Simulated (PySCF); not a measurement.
# CH2Se (methaneselone): levels of theory compared

Wanted: a comparison of 4 runs (BLYP/def2-TZVPP, PBE/def2-TZVPP, SVWN5/def2-TZVPP, CCSD(T)/def2-TZVPP) of CH2Se (methaneselone). 

The calculation is run with PySCF 2.14.0.

2 further runs of the same task are left out: 2 set aside as unsound or not needed.

**1. The structure to begin with**

The species is CH2Se (4 atoms), meant as a singlet with charge 0. SMILES: `C=[Se]`. One bond was lengthened or shortened from a relaxed shape.

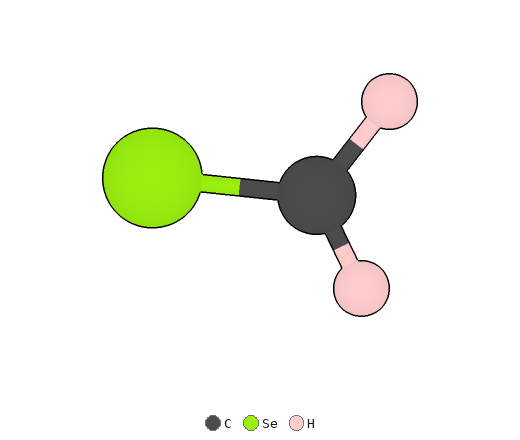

The structure, seen from a chosen angle (carbon dark grey, selenium green, hydrogen pink).

**2. A single-point energy at BLYP/def2-TZVPP (run 1)**

File input.xyz:

```xyz
4

C     -0.060894     0.120477    -0.070371
Se     1.452656     0.441287     0.726989
H     -0.586530    -1.013730    -0.053570
H     -0.599594     0.895687    -0.609601
```

File run.py:

```python
from pyscf import gto, dft

mol = gto.Mole()
mol.atom = 'input.xyz'
mol.charge = 0
mol.spin = 0
mol.max_memory = 1860
mol.basis = 'def2-tzvpp'
mol.verbose = 3
mol.build()

myscf = dft.RKS(mol)
myscf.xc = 'blyp'
myscf.grids.level = 5
myscf.conv_tol = 1e-10
myscf.kernel()
if not myscf.converged:
    myscf = myscf.newton().run(myscf.mo_coeff, myscf.mo_occ)

e_final = myscf.e_tot
print('E = %.10f Eh' % e_final)
```

The run is started by

```bash
$ OMP_NUM_THREADS=1 python run.py
```

The log of the run:

```text
converged SCF energy = -2440.84654456708
E = -2440.8465445671 Eh
```

Wall time 12 s (1 thread of Arm Neoverse V1, shared host); peak memory 0.55 GiB.

**3. The energy at PBE/def2-TZVPP (run 2)**

File input.py:

```python
from pyscf import gto, dft

mol = gto.M(
    atom='''
C       -0.060894       0.120477      -0.070371
Se       1.452656       0.441287       0.726989
H       -0.586530      -1.013730      -0.053570
H       -0.599594       0.895687      -0.609601
''',
    max_memory=1860,
    verbose=3,
    basis='def2-tzvpp',
)

mf = dft.RKS(mol, xc='pbe')
mf.grids.level = 5
mf.conv_tol = 1e-10
mf.kernel()
if not mf.converged:
    mf = mf.newton().run(mf.mo_coeff, mf.mo_occ)

energy = mf.e_tot
print('Final energy', energy)
```

The run is started by

```bash
$ OMP_NUM_THREADS=1 python input.py
```

The log of the run:

```text
converged SCF energy = -2440.40927744162
Final energy -2440.409277441617
```

Wall time 12 s (1 thread of Arm Neoverse V1, shared host); peak memory 0.55 GiB.

Run 3 isn't shown in full; the table further down has it.

**4. The energy at CCSD(T)/def2-TZVPP (run 4)**

File run.py:

```python
from pyscf import gto, cc

mol = gto.M(
    atom='''
C     -0.115073     0.227669    -0.132982
Se     2.745122     0.833912     1.373810
H     -1.108381    -1.915672    -0.101233
H     -1.133068     1.692603    -1.151979
''',
    basis='def2-tzvpp',
    unit='bohr',
    verbose=3,
    max_memory=1860,
)

mf = mol.RHF()
mf.conv_tol = 1e-10
mf.kernel()
if not mf.converged:
    mf = mf.newton().run(mf.mo_coeff, mf.mo_occ)

mycc = cc.CCSD(mf, frozen=10)
mycc.kernel()
e_t = mycc.ccsd_t()
energy = mycc.e_tot + e_t
print(f'total energy: {energy:.8f} hartree')
```

The run is started by

```bash
$ OMP_NUM_THREADS=1 python run.py
```

The log of the run:

```text
converged SCF energy = -2438.83118301859
E(CCSD) = -2439.281480543924  E_corr = -0.4502975253299361
CCSD(T) correction = -0.0210110783263747
total energy: -2439.30249162 hartree
```

Wall time 58 s (1 thread of Arm Neoverse V1, shared host); peak memory 0.75 GiB.

**5. The series**

| run | level | integration grid | frozen core orbitals | energy (Eh) | dipole moment (D) of the reference | HOMO energy (eV) | LUMO energy (eV) | wall time |
| --- | --- | --- | --- | --- | --- | --- | --- | --- |
| 1 | BLYP/def2-TZVPP | 5 | – | -2440.846545 | 1.29 | -5.14 | -3.54 | 12 s |
| 2 | PBE/def2-TZVPP | 5 | – | -2440.409277 | 1.32 | -5.29 | -3.68 | 12 s |
| 3 | SVWN5/def2-TZVPP | 5 | – | -2437.039809 | 1.37 | -5.41 | -3.89 | 8.4 s |
| 4 | CCSD(T)/def2-TZVPP | – | 10 | -2439.302492 | 1.90 | -8.99 | 0.80 | 58 s |

**6. Outcome**

| quantity | value |
| --- | --- |
| run 4: total energy | -2439.30249 Eh |
| run 4: dipole moment (Hartree–Fock density) | 1.90 D |
| run 4: HOMO energy (Hartree–Fock orbitals) | -8.99 eV |
| run 4: LUMO energy (Hartree–Fock orbitals) | 0.80 eV |
| run 4: HOMO–LUMO gap (Hartree–Fock orbitals) | 9.79 eV |
| run 4: correlation energy (10 core orbitals frozen) | -471.3 mEh |
| run 4: (T) correction | -21.01 mEh |
| run 4: T1 diagnostic | 0.015 |

In words: Over runs 1, 2, 3 the dipole moment (its size) runs from 1.29 D (BLYP/def2-TZVPP) to 1.37 D (SVWN5/def2-TZVPP). Over runs 1, 2, 3 the HOMO–LUMO gap runs from 1.52 eV (SVWN5/def2-TZVPP) to 1.61 eV (PBE/def2-TZVPP). Totals of different functionals can't be ranked against each other. All runs together took 91 s, the longest 58 s.
